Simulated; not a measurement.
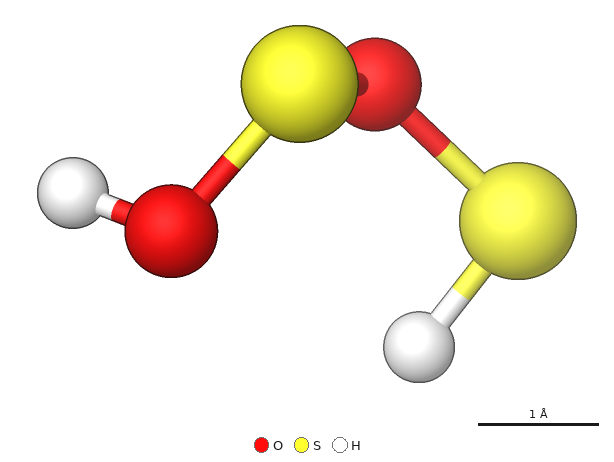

Rendered structure (ball-and-stick style).

The geometry was computed by an optimisation with PBE0-D4/def2-TZVP. No frequency run is at hand to confirm it as a minimum.

Question: What is the molecular formula?

Answer: H2O2S2, 6 atoms: 2 hydrogen, 2 oxygen and 2 sulfur.

Question: What is the point group of this geometry?

Answer: C1.

Question: How many sets of symmetry-equivalent atoms are there?

Answer: 6: 1 O, 1 S, 1 O, 1 S, 1 H, 1 H.

The parts below concern this one geometry. Atoms keep their numbers from picture to picture.

## Geometry

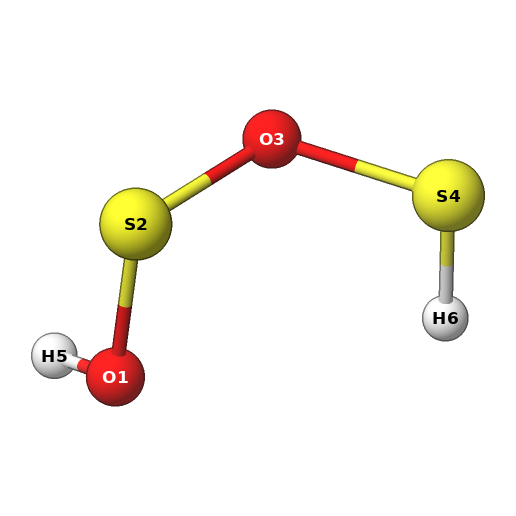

No frequency run is at hand to confirm it as a minimum.

Which atoms are bonded, and how long are the bonds?

```tsv
bond	length (Å)
O1–S2	1.630
O1–H5	0.966
S2–O3	1.640
O3–S4	1.689
S4–H6	1.347
```

## Electronic properties

No frequency run is at hand to confirm it as a minimum. Level of theory: RKS PBE0-D4/def2-TZVPP.

Computed properties:

- HOMO energy (Kohn–Sham orbital): −6.75 eV
- LUMO energy (Kohn–Sham orbital): −1.39 eV
- HOMO–LUMO gap: 5.36 eV

## Dipole moment

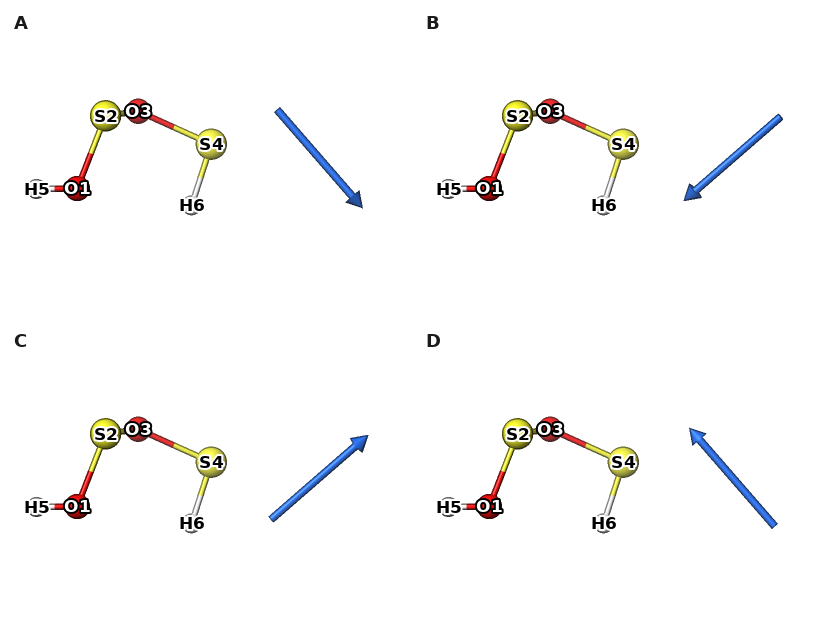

The same molecule four times, each with an arrow. No frequency run is at hand to confirm it as a minimum. Properties computed with RKS PBE0-D4/def2-TZVP.

Question: Which arrow points along the dipole moment, from the negative to the positive end?

Answer: B. The dipole moment is 1.71 D; it points from the side of S4 to the side of H5 (the outermost atoms at the two ends).

## Charges

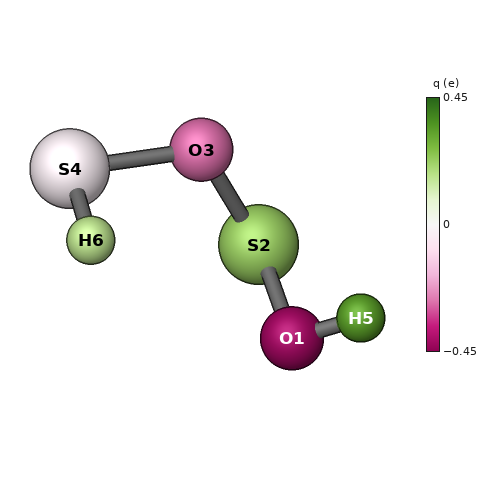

Atoms are coloured by their Mulliken charges. No frequency run is at hand to confirm it as a minimum. Level of theory: RKS PBE0-D4/def2-TZVP.

Question: Which atom carries the highest charge (most positive or least negative)?

Answer: H5 (0.33 e).

Question: And the lowest?

Answer: O1 (−0.41 e).

List the Mulliken charges.

```csv
atom,value (e)
O1,−0.41
S2,0.22
O3,−0.27
S4,−0.03
H5,0.33
H6,0.17
```

Mulliken values depend strongly on the basis set and can even reverse the polarity of a bond.

Wall times with 6 atoms in the input: PBE0-D4/def2-TZVPP, 4.1 s; PBE0-D4/def2-TZVP, 36 s. They ran on 2 threads of Arm Neoverse N1. Launch command: `dft run in.yaml --threads 2 --pin off --events-out ev --progress --plain --max-ram 4352MiB`. This isn't a like-for-like benchmark. The hosts were shared, so the times are rough. The program was a development build.
